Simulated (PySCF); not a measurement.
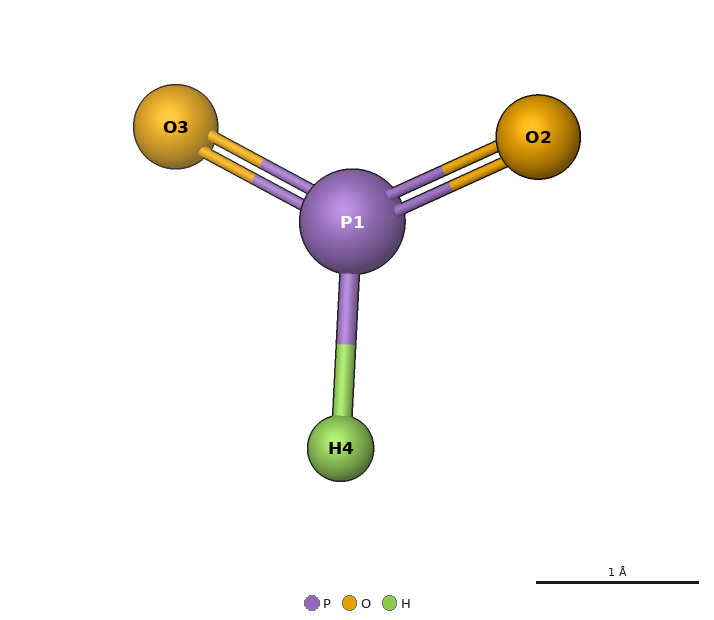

Orthographic view with a scale bar. The computed structure is the end point of a PBE0/def2-TZVP optimisation.

Give an XYZ file in the frame of the picture: x to the right, y up, z towards the viewer, origin at the mean of the atomic positions.

```xyz
4
HO2P
P    0.00   0.07   0.00
O    1.16   0.60   0.71
O   -1.09   0.66  -0.75
H   -0.07  -1.33   0.05
```

The run behind this (4 atoms in its input) took 14 s on 4 threads (processor not recorded).
